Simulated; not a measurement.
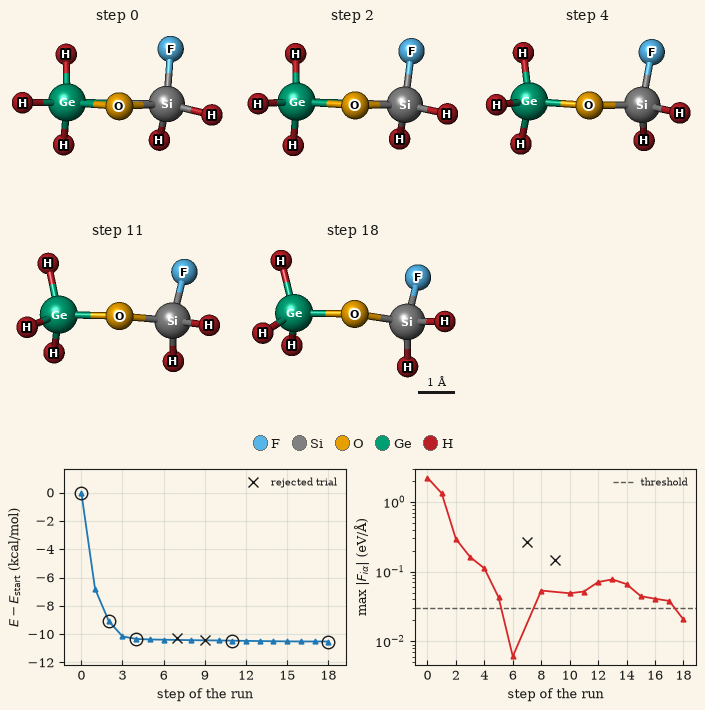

Frames of a relaxation of GeSiH5OF (coarse preliminary run), marked on the history of the run. Style: ball-and-stick. Shown face on.

The start comes from a force field.

All numbers below come from RKS PBE-D4/def2-SVP. (force threshold 0.03 eV/Å; at most 200 steps)

### Describe the path.

Over 16 accepted moves (18 points after the start) the energy falls by 10.5 kcal/mol. Largest force component: 2.2 eV/Å at the start, 0.021 eV/Å at the end. The line search rejected the trial steps at points 7, 9 of the run, counted from 0. The forces were under the threshold at step 6 (counted from 0), but the run went on from there. An H atom moves most after the best rigid fit: 0.73 Å. By element the largest moves are H 0.73 Å, F 0.63 Å, O 0.46 Å, Ge 0.25 Å, Si 0.17 Å. Near-neighbour distances that change, for instance: Ge–Si 2.787 → 3.167 Å, O–Si 1.747 → 1.656 Å, Ge–H 1.504 → 1.553 Å, F–Si 1.682 → 1.639 Å. Among the angles between lasting bonds that change: Si–O–Ge 103.1° → 132.0°, H–Ge–H 106.8° → 111.8°, H–Si–H 108.6° → 113.2°. Among other motions, torsion angles change about Ge–O by about 30°. From step 0 to 2: the O atom moves most (0.21 Å), energy −9.08 kcal/mol. From step 2 to 4: an H atom moves most (0.27 Å), energy −1.26 kcal/mol. From step 4 to 11: an H atom moves most (0.26 Å), energy −0.12 kcal/mol. From step 11 to 18: an H atom moves most (0.24 Å), energy −0.06 kcal/mol.

A run of the calculation behind this (9 atoms in its input) needed 20 s of wall time on 4 threads of Arm Neoverse V2. Launch command: `dft run in.yaml --threads 4 --pin off --events-out ev --progress --plain --max-ram 10444MiB`. The host was shared, and the program was a development build.
